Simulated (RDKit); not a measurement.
# C3H4FN (SMILES N=C=CCF): levels of theory compared

Wanted: a comparison of 3 runs (MMFF94, UFF, extended Hückel) of C3H4FN. The job is set up through a Python script.

Program for the calculation: RDKit 2026.09.1.

1 further run of the same task is left out (set aside as unsound or not needed).

## (1) Starting point

The species is C3H4FN (9 atoms), meant as a singlet with charge 0. SMILES: `N=C=CCF`. The shape is that of a GFN2-xTB optimisation. This is one conformer, not always the lowest.

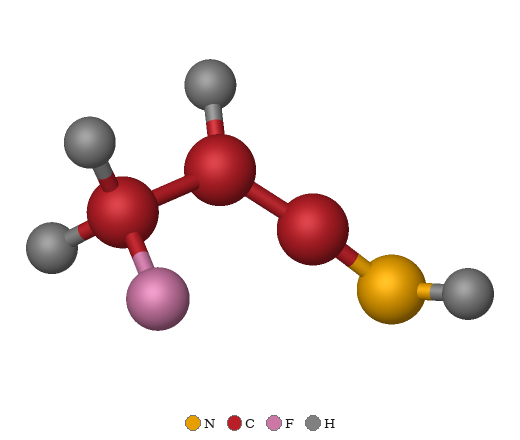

Viewed from a chosen angle; nitrogen amber, carbon red, fluorine pink, hydrogen grey.

## (2) A single-point energy at MMFF94 (run 1)

mol.xyz

```xyz
9

N      0.503850     2.092290    -0.813670
C      0.457840     0.905290    -0.585160
C      0.528810    -0.331700    -0.191880
C     -0.452270    -0.967790     0.749930
F     -1.641560    -0.282370     0.780540
H      0.036860     2.515810    -1.603410
H      1.327300    -0.959920    -0.550450
H     -0.686030    -1.991090     0.432050
H     -0.074790    -0.980510     1.782040
```

job.py

```python
# MMFF94 energy with RDKit
import json
import numpy as np
from rdkit import Chem
from rdkit.Chem import AllChem
from rdkit.Chem import rdDetermineBonds

m = Chem.MolFromXYZFile("mol.xyz")
rdDetermineBonds.DetermineBonds(m, charge=0)
print("perceived SMILES:", Chem.MolToSmiles(Chem.RemoveHs(m)))
symbols = [a.GetSymbol() for a in m.GetAtoms()]
start = m.GetConformer().GetPositions().copy()

props = AllChem.MMFFGetMoleculeProperties(m, mmffVariant="MMFF94")
ff = AllChem.MMFFGetMoleculeForceField(m, props)
e = ff.CalcEnergy()
g = np.array(ff.CalcGrad()).reshape(-1, 3)
print(f"MMFF94 energy {e:.5f} kcal/mol, gradient norm {np.linalg.norm(g):.4f} kcal/mol/angstrom")
print("atom  type  charge   gradient")
for i, a in enumerate(symbols):
    print(f"{a:<2}{i + 1:<3} {props.GetMMFFAtomType(i):4d} {props.GetMMFFPartialCharge(i):8.4f}  " + " ".join(f"{c:9.4f}" for c in g[i]))
names = ["Bond", "Angle", "StretchBend", "Oop", "Torsion", "VdW", "Ele"]
terms = []
for name in names:
    for other in names:
        getattr(props, f"SetMMFF{other}Term")(other == name)
    terms.append(AllChem.MMFFGetMoleculeForceField(m, props).CalcEnergy())
    print(f"{name:<12} {terms[-1]:11.5f} kcal/mol")
json.dump(dict(symbols=symbols, start=start.tolist(), energy=e, gradient=g.tolist(), charges_other=[props.GetMMFFPartialCharge(i) for i in range(len(symbols))], atom_types=[str(props.GetMMFFAtomType(i)) for i in range(len(symbols))], energy_term_names=names, energy_terms=terms), open("results.json", "w"))
```

Launch:

```sh
$ python job.py
```

What it wrote:

```text
perceived SMILES: N=C=CCF
MMFF94 energy -12.96919 kcal/mol, gradient norm 122.9341 kcal/mol/angstrom
atom  type  charge   gradient
N 1      9  -0.7000   -16.9279   70.5394  -38.8462
C 2      4   0.2350    -4.5892  -82.7057   18.0349
C 3      2  -0.2232    18.1491    0.8043   -1.2351
C 4      1   0.4782     5.8833   -6.9701   -1.5214
F 5     11  -0.3400    -6.6553    4.1572    2.6290
H 6     27   0.4000    13.5751   13.8807   14.8880
H 7      5   0.1500    -4.6430    0.2649    1.8159
H 8      5   0.0000    -2.3873   -1.6748   -1.0147
H 9      5   0.0000    -2.4048    1.7040    5.2495
Bond             1.81239 kcal/mol
Angle            3.18374 kcal/mol
StretchBend      0.23785 kcal/mol
Oop              0.00004 kcal/mol
Torsion         -0.96355 kcal/mol
VdW              0.85385 kcal/mol
Ele            -18.09351 kcal/mol
```

Wall time 0.18 s (1 thread of Intel Xeon Platinum 8488C (Sapphire Rapids), shared host).

## (3) A single-point energy at UFF (run 2)

mol.xyz is that of step 2.

job.py

```python
# UFF energy with RDKit
import json
import numpy as np
from rdkit import Chem
from rdkit.Chem import AllChem
from rdkit.Chem import rdDetermineBonds

m = Chem.MolFromXYZFile("mol.xyz")
rdDetermineBonds.DetermineBonds(m, charge=0)
print("perceived SMILES:", Chem.MolToSmiles(Chem.RemoveHs(m)))
symbols = [a.GetSymbol() for a in m.GetAtoms()]
start = m.GetConformer().GetPositions().copy()

ff = AllChem.UFFGetMoleculeForceField(m)
e = ff.CalcEnergy()
g = np.array(ff.CalcGrad()).reshape(-1, 3)
print(f"UFF energy {e:.5f} kcal/mol, gradient norm {np.linalg.norm(g):.4f} kcal/mol/angstrom")
json.dump(dict(symbols=symbols, start=start.tolist(), energy=e, gradient=g.tolist()), open("results.json", "w"))
```

Launch:

```sh
$ python job.py
```

What it wrote:

```text
perceived SMILES: N=C=CCF
UFF energy 8.47313 kcal/mol, gradient norm 136.1089 kcal/mol/angstrom
```

Wall time 0.16 s (1 thread of Intel Xeon Platinum 8488C (Sapphire Rapids), shared host).

## (4) The charge distribution at extended Hückel (run 3)

mol.xyz is that of step 3.

job.py

```python
# eht eht with RDKit
import json
import numpy as np
from rdkit import Chem
from rdkit.Chem import AllChem
from rdkit.Chem import rdDetermineBonds
from rdkit.Chem import rdEHTTools

mol = Chem.MolFromXYZFile("mol.xyz")
symbols = [a.GetSymbol() for a in mol.GetAtoms()]
start = mol.GetConformer().GetPositions().copy()

ok, res = rdEHTTools.RunMol(mol, keepOverlapAndHamiltonianMatrices=True)
if not ok:
    raise RuntimeError("the extended Hueckel run failed")
eps = np.array(res.GetOrbitalEnergies())
nel = res.numElectrons
homo = (nel + 1) // 2 - 1
print(f"{res.numOrbitals} orbitals, {nel} valence electrons, sum of one-electron energies {res.totalEnergy:.4f} eV")
for i in range(max(0, homo - 5), min(len(eps), homo + 6)):
    print(f"{i + 1:4d} {eps[i]:10.4f} eV", "(HOMO)" if i == homo else "(LUMO)" if i == homo + 1 else "")
q = np.array(res.GetAtomicCharges())
print("Mulliken charges:", " ".join(f"{a}{i + 1}={c:+.3f}" for i, (a, c) in enumerate(zip(symbols, q))))
op = res.GetReducedOverlapPopulationMatrix()
pairs = [(k, i, op[i * (i + 1) // 2 + k]) for i in range(len(symbols)) for k in range(i) if abs(op[i * (i + 1) // 2 + k]) > 0.1]
print("reduced overlap populations above 0.1")
for k, i, p in pairs:
    print(f"  {symbols[k]}{k + 1}-{symbols[i]}{i + 1} {p:7.3f}")
json.dump(dict(symbols=symbols, start=start.tolist(), energy=res.totalEnergy * 23.060548, homo=eps[homo], lumo=eps[homo + 1] if homo + 1 < len(eps) else None, orbital_energies=eps.round(4).tolist(), charges_mulliken=q.tolist(), bond_orders=[[k + 1, i + 1, round(p, 4)] for k, i, p in pairs], nel=nel), open("results.json", "w"))
```

Launch:

```sh
$ python job.py
```

What it wrote:

```text
24 orbitals, 28 valence electrons, sum of one-electron energies -556.7561 eV
   9   -15.7344 eV
  10   -15.2942 eV
  11   -14.9567 eV
  12   -14.3087 eV
  13   -13.8712 eV
  14   -12.0096 eV (HOMO)
  15    -8.1529 eV (LUMO)
  16    -6.5326 eV
  17     5.2946 eV
  18     5.8878 eV
  19     7.1110 eV
Mulliken charges: N1=-0.702 C2=+0.584 C3=-0.296 C4=+0.670 F5=-0.601 H6=+0.269 H7=+0.074 H8=+0.002 H9=+0.001
reduced overlap populations above 0.1
  N1-C2   1.326
  C2-C3   1.354
  C3-C4   0.752
  C4-F5   0.465
  N1-H6   0.696
  C3-H7   0.775
  C4-H8   0.789
  C4-H9   0.784
```

Wall time 0.16 s (1 thread of Intel Xeon Platinum 8488C (Sapphire Rapids), shared host).

Atomic charges (e):

```csv
atom,Mulliken
N1,-0.702
C2,+0.584
C3,-0.296
C4,+0.670
F5,-0.601
H6,+0.269
H7,+0.074
H8,+0.002
H9,+0.001
```

## (5) The series

```csv
run,level,task,energy (Eh),largest force (eV/Å),wall time
1,MMFF94,energy,-0.020668,3.676,0.18 s
2,UFF,energy,0.013503,4.063,0.16 s
3,extended Hückel,properties,-20.460409,–,0.16 s
```

## (6) Summary of results

| quantity | value |
| --- | --- |
| run 3: sum of orbital energies | -20.46041 Eh |
| run 3: HOMO energy | -12.01 eV |
| run 3: LUMO energy | -8.15 eV |
| run 3: HOMO–LUMO gap | 3.86 eV |

**Reading.** Force-field and semi-empirical energies have zeros of their own, so their totals don't compare. All runs together took 0.5 s, the longest 0.18 s.
